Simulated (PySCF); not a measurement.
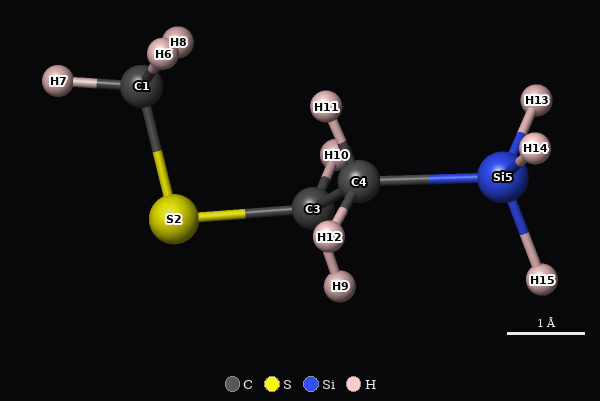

Figure 1. The input geometry (ball-and-stick view, seen at a tilt; atoms are numbered from 1 in the order of the input).

**C₃H₁₀SSi: geometry relaxation**

C₃H₁₀SSi, SMILES CSCC[SiH3], computed with PBE0-D3(BJ)/def2-SVP geometry optimisation, gas phase (PySCF 2.14.0).

It belongs to a series of runs on one base structure; here: H on C replaced by CH2SiH3.

Input:
```
{"job": {"xc": "PBE0", "basis": "def2-SVP", "d3": "d3bj", "grid": 1, "shake": 0.01, "kind": "geom"}, "charge": 0, "multiplicity": 1}
C     -2.599760     0.034260    -0.047260
S     -1.677090    -0.960360     1.113100
C     -0.045600    -0.915100     0.307690
C      0.700860     0.431030     0.429450
Si     2.406490     0.403400    -0.347730
H     -2.260320     1.088110    -0.041030
H     -3.641890     0.031670     0.283760
H     -2.525880    -0.358860    -1.053900
H      0.537930    -1.684900     0.848310
H     -0.167540    -1.210500    -0.714310
H      0.054840     1.193340    -0.046370
H      0.733940     0.705180     1.494180
H      2.269240     0.075180    -1.766070
H      2.973810     1.746980    -0.185180
H      3.225640    -0.596810     0.351210
```

The first line tells a small driver script what to run in PySCF; the rest is the geometry in Å.

Run as:
```bash
OMP_NUM_THREADS=1 python <driver script> task.json out
```

Output:
```
step   0  E = -807.30552860  max force = 0.031505
step   1  E = -807.30947890  max force = 0.008207
step   2  E = -807.30963075  max force = 0.001168
step   3  E = -807.30964174  max force = 0.000347
optimisation converged
```

Trajectory as extended XYZ (Å, eV, eV/Å), 4 frames, from step=0 to step=3:
```
15
Properties=species:S:1:pos:R:3:forces:R:3 step=0 energy=-21967.90238
C    -2.5998    0.0343   -0.0473    0.0458   0.7925   0.4278
S    -1.6771   -0.9604    1.1131    0.2891  -0.2449   0.1153
C    -0.0456   -0.9151    0.3077    0.5572   0.5533   1.6201
C     0.7009    0.4310    0.4294   -1.1609  -0.4765  -0.1155
Si    2.4065    0.4034   -0.3477   -0.5718   0.2621   0.4591
H    -2.2603    1.0881   -0.0410   -0.0601  -0.1709  -0.0541
H    -3.6419    0.0317    0.2838   -0.2120  -0.0696  -0.0358
H    -2.5259   -0.3589   -1.0539   -0.0656  -0.2526  -0.5689
H     0.5379   -1.6849    0.8483   -0.1537  -0.0745  -0.2663
H    -0.1675   -1.2105   -0.7143   -0.0448  -0.4166  -1.0606
H     0.0548    1.1933   -0.0464    0.3327   0.1369  -0.0523
H     0.7339    0.7052    1.4942    0.1943   0.0446   0.0702
H     2.2692    0.0752   -1.7661    0.0853  -0.1776  -0.6256
H     2.9738    1.7470   -0.1852    0.3994   0.4189  -0.0371
H     3.2256   -0.5968    0.3512    0.3651  -0.3251   0.1236
15
Properties=species:S:1:pos:R:3:forces:R:3 step=1 energy=-21968.00987
C    -2.7144   -0.1216   -0.0324    0.0540  -0.1674  -0.1279
S    -1.7826   -1.1841    1.0908   -0.0174   0.0403   0.0589
C    -0.1258   -1.0800    0.3534   -0.1191  -0.0972  -0.4220
C     0.5523    0.2764    0.4655    0.0425   0.0293   0.1200
Si    2.2922    0.3219   -0.2723   -0.0048  -0.1030  -0.0573
H    -2.3668    0.9193   -0.0069    0.0204   0.0878   0.0174
H    -3.7611   -0.1455    0.2992   -0.0154  -0.0048   0.0209
H    -2.6668   -0.5011   -1.0684   -0.0160   0.0477   0.0904
H     0.4515   -1.8596    0.8735    0.0248  -0.0134   0.0328
H    -0.2067   -1.4048   -0.7081    0.0695   0.0824   0.2723
H    -0.0435    1.0495   -0.0450   -0.0328   0.0484  -0.0399
H     0.5989    0.5780    1.5259    0.0235   0.0127  -0.0100
H     2.2266   -0.0128   -1.7304    0.0150   0.0085   0.0039
H     2.9225    1.6683   -0.1237   -0.0419   0.0283   0.0279
H     3.1691   -0.6908    0.3944   -0.0024   0.0007   0.0125
15
Properties=species:S:1:pos:R:3:forces:R:3 step=2 energy=-21968.01400
C    -2.7161   -0.1252   -0.0300    0.0069  -0.0168  -0.0067
S    -1.7790   -1.1795    1.0940    0.0105   0.0124   0.0002
C    -0.1280   -1.0754    0.3437   -0.0284  -0.0375  -0.0601
C     0.5530    0.2803    0.4603   -0.0142   0.0240   0.0270
Si    2.2935    0.3133   -0.2733    0.0110  -0.0250  -0.0215
H    -2.3730    0.9200   -0.0051   -0.0076  -0.0004   0.0043
H    -3.7611   -0.1533    0.3089   -0.0054   0.0073  -0.0004
H    -2.6739   -0.5034   -1.0636   -0.0010   0.0052   0.0081
H     0.4519   -1.8530    0.8662    0.0090   0.0010   0.0078
H    -0.2034   -1.3989   -0.7102    0.0060   0.0170   0.0391
H    -0.0391    1.0577   -0.0528    0.0063  -0.0006  -0.0057
H     0.6023    0.5829    1.5201    0.0134  -0.0011  -0.0076
H     2.2405   -0.0168   -1.7325    0.0073   0.0024   0.0041
H     2.9131    1.6638   -0.1120   -0.0099   0.0094   0.0076
H     3.1646   -0.6994    0.4015   -0.0039   0.0027   0.0038
15
Properties=species:S:1:pos:R:3:forces:R:3 step=3 energy=-21968.01430
C    -2.7214   -0.1259   -0.0263    0.0044   0.0032   0.0056
S    -1.7773   -1.1770    1.0944    0.0047  -0.0011   0.0012
C    -0.1287   -1.0743    0.3390   -0.0033   0.0017   0.0178
C     0.5546    0.2811    0.4555   -0.0140   0.0000  -0.0072
Si    2.2975    0.3101   -0.2737    0.0048   0.0005  -0.0013
H    -2.3823    0.9207   -0.0014   -0.0016  -0.0004   0.0001
H    -3.7654   -0.1562    0.3159    0.0013  -0.0010   0.0003
H    -2.6818   -0.5027   -1.0600    0.0005  -0.0012  -0.0043
H     0.4526   -1.8509    0.8623   -0.0023   0.0011  -0.0011
H    -0.2043   -1.3977   -0.7131   -0.0048   0.0005  -0.0128
H    -0.0343    1.0595   -0.0595    0.0035  -0.0024  -0.0015
H     0.6055    0.5847    1.5146    0.0058  -0.0019   0.0004
H     2.2538   -0.0198   -1.7329    0.0027  -0.0002   0.0007
H     2.9120    1.6627   -0.1073   -0.0012   0.0004   0.0004
H     3.1648   -0.7011    0.4077   -0.0005   0.0008   0.0017
```

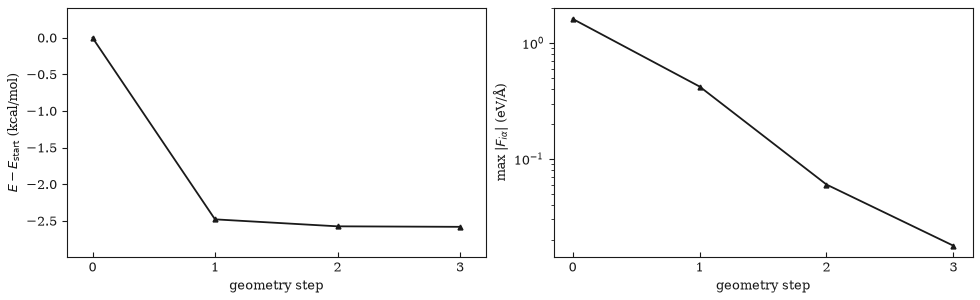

Figure 2. Progress of the relaxation, step by step (steps are counted from 0).

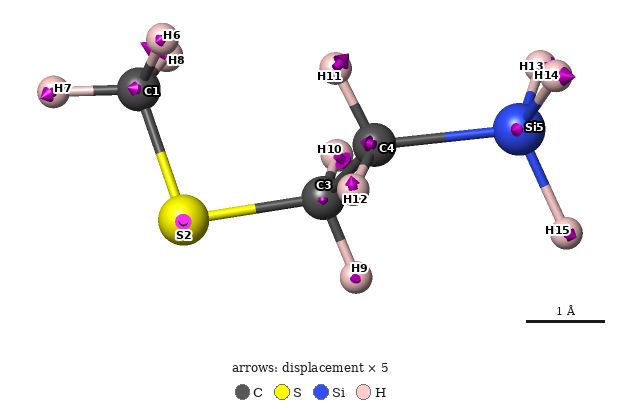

Figure 3. The starting structure with the displacements as pink arrows, magnified 5 times (ball-and-stick view, seen at a tilt). The two geometries are laid on each other by the best rigid fit. The largest move after the best rigid fit is that of H8, 0.077 Å. Largest moves by element: H 0.077 Å, S 0.045 Å, C 0.044 Å, Si 0.031 Å. Among the contacts that change: Si5–H13 1.462 → 1.497 Å, C3–H10 1.071 → 1.103 Å, Si5–H14 1.467 → 1.495 Å, Si5–H15 1.470 → 1.496 Å. Among the angles that change: C3–C4–H11 106.5° → 110.7°, Si5–C4–H11 111.3° → 107.5°, C4–Si5–H14 107.0° → 110.5°. After 3 geometry steps the energy has fallen by 2.58 kcal/mol. The largest force component goes from 1.6 to 0.018 eV/Å. (Atoms are counted from 1 in the order of the input.)

Key numbers:

| quantity | value |
| --- | --- |
| outcome | converged |
| total energy | −807.309642 hartree |
| dipole moment | 1.28 D |
| point group | C1 |
| hardware | 1 CPU thread, shared host |
| wall time | 21 s |
| peak memory | 0.5 GiB |

Hardware: one thread of Arm Neoverse V2. The machine was shared with other jobs.
